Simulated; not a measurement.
C2H2Cl2Si: frequency calculation

The run: frequency calculation of C2H2Cl2Si. Method and program: HF/STO-3G, RHF.

The geometry was optimised with HF/STO-3G. Figures and captions count atoms from 1; the log counts them from 0 in places.

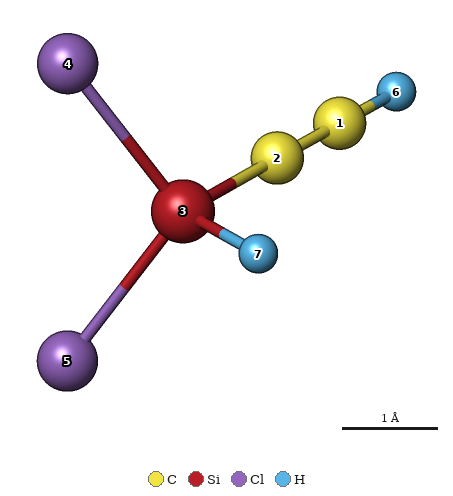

Figure 1. The input geometry (ball-and-stick view, seen at a tilt; atoms are numbered from 1 in the order of the input). Bond lengths as drawn: Cl–Si 2.08 Å, C–C 1.17 Å, C–H 1.07 Å, C–Si 1.80 Å and H–Si 1.43 Å.

### Input file
```yaml
crystal:
  periodic: [false, false, false]
  atoms:
    - {symbol: C, position_ang: [0.223144, -0.664279, 1.863684]}
    - {symbol: C, position_ang: [0.145200, -0.294220, 0.751456]}
    - {symbol: Si, position_ang: [0.037228, 0.268086, -0.951910]}
    - {symbol: Cl, position_ang: [-1.524274, -0.716715, -1.912222]}
    - {symbol: Cl, position_ang: [-0.350195, 2.312349, -0.986724]}
    - {symbol: H, position_ang: [0.295283, -1.001443, 2.875620]}
    - {symbol: H, position_ang: [1.235014, 0.028021, -1.685704]}
basis:
  gaussian:
    orbitals: STO-3G
hamiltonian:
  xc: hf
phonons:
  temperatures: {t_min: 298.15, t_max: 298.15, t_step: 1}
```

Run on 1 thread of Arm Neoverse V2, 24 GiB of memory available, shared host.

Run as:
```bash
dft run in.yaml --threads 1 --pin off --max-ram 3480MiB --events-out events.jsonl --progress --plain --runs-dir runs
```

### Output
```
Functional definition: HF
  name "HF"
  exchange = exact_x
  correlation = 0
507 factors; integrals over basis functions are off by at most 1.3e-5 eV
mean field evaluation 1: about -34577.0787 eV, gradient 2.3e1 eV
mean field evaluation 2: about -34577.0877 eV, gradient 2.3e1 eV
mean field evaluation 4: about -34579.5513 eV, gradient 3.5e0 eV
mean field evaluation 8: about -34579.5835 eV, gradient 1.3e-2 eV
mean field -34579.58351307 eV, -1270.7762552217 hartree, gradient 1.4e-5 eV, S^2 0.000000; 0 other end points of the search recorded, 0 dependent functions left out
the calculation of the forces begins
reference -34579.58351307 eV, -1270.7762552217 hartree; 31, 31 occupied and 8, 8 virtual orbitals, 507 factors
these checks for a lower state are left out or cut short: stability, starts, cluster_reference, orbital_swaps, neighbouring_geometries, increment
507 factors; integrals over basis functions are off by at most 1.3e-5 eV
mean field evaluation 16: about -34579.5835 eV, gradient 1.9e-6 eV
mean field -34579.58347851 eV, -1270.7762539517 hartree, gradient 1.9e-6 eV, S^2 0.000000; 0 other end points of the search recorded, 0 dependent functions left out
[... from here on the field's lines of each further geometry are left out, up to the last ...]
the calculation of the forces begins
reference -34579.58348148 eV, -1270.7762540607 hartree; 31, 31 occupied and 8, 8 virtual orbitals, 507 factors
these checks for a lower state are left out or cut short: stability, starts, cluster_reference, orbital_swaps, neighbouring_geometries, increment
507 factors; integrals over basis functions are off by at most 1.3e-5 eV
mean field -34579.58348002 eV, -1270.7762540072 hartree, gradient 1.9e-6 eV, S^2 0.000000; 0 other end points of the search recorded, 0 dependent functions left out
the calculation of the forces begins
reference -34579.58348002 eV, -1270.7762540072 hartree; 31, 31 occupied and 8, 8 virtual orbitals, 507 factors
Total energy: -34579.58351307 eV, -1270.7762552217 hartree
Atom 0 at     0.223144    -0.664279     1.863684 Å, force    -0.000228    -0.000277     0.001227 eV/Å
Atom 1 at     0.145200    -0.294220     0.751456 Å, force     0.000391    -0.000109    -0.000142 eV/Å
Atom 2 at     0.037228     0.268086    -0.951910 Å, force     0.000093    -0.000087     0.000109 eV/Å
Atom 3 at    -1.524274    -0.716715    -1.912222 Å, force     0.000038     0.000043    -0.000223 eV/Å
Atom 4 at    -0.350195     2.312349    -0.986724 Å, force     0.000049     0.000053    -0.000201 eV/Å
Atom 5 at     0.295283    -1.001443     2.875620 Å, force     0.000103     0.000286    -0.001058 eV/Å
Atom 6 at     1.235014     0.028021    -1.685704 Å, force    -0.000447     0.000091     0.000289 eV/Å
Dipole moment:     0.523837    -0.311165     0.353877 e Å
Vibrations: 128.33 172.37 206.34 427.65 432.77 584.70 699.32 781.84 964.84 975.60 989.56 992.46 2601.35 2889.53 3920.64 cm⁻¹, zero-point energy 1.039440 eV
```

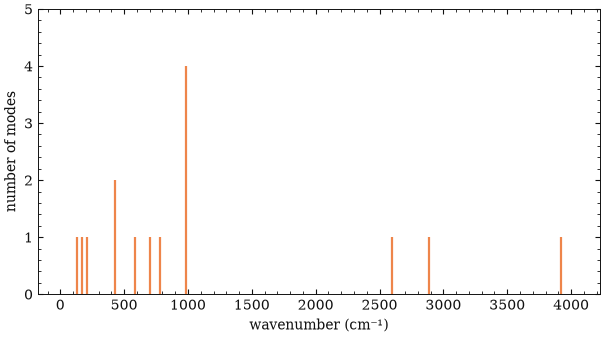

Figure 2. Harmonic vibrational wavenumbers from the force constants; neighbouring modes closer than 17 cm⁻¹ are counted in one stick. 15 modes from 128 to 3921 cm⁻¹, none imaginary.

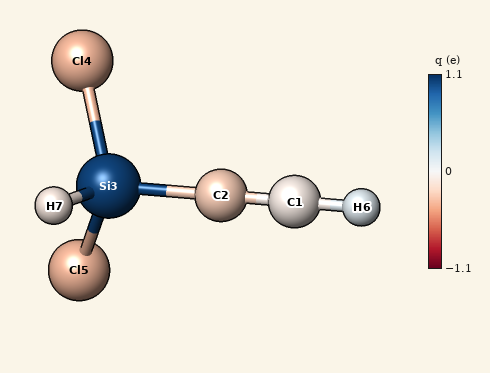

Figure 3. Mulliken charges, as the colour of each atom (ball-and-stick view, seen at a tilt; atoms are numbered from 1 in the order of the input). By element: C −0.26 to −0.07, Si +1.01, Cl −0.35 and H −0.10 to +0.12 e.

### Key numbers

```tsv
quantity	value
outcome	converged
total energy	−1270.776255 hartree
basis functions	39
largest force	0.001 eV/Å
zero-point energy	0.038199 hartree
dipole moment	3.38 D
wavenumbers, lowest and highest	128 and 3921 cm⁻¹
wall time	19 s
peak memory	0.087 GiB
```
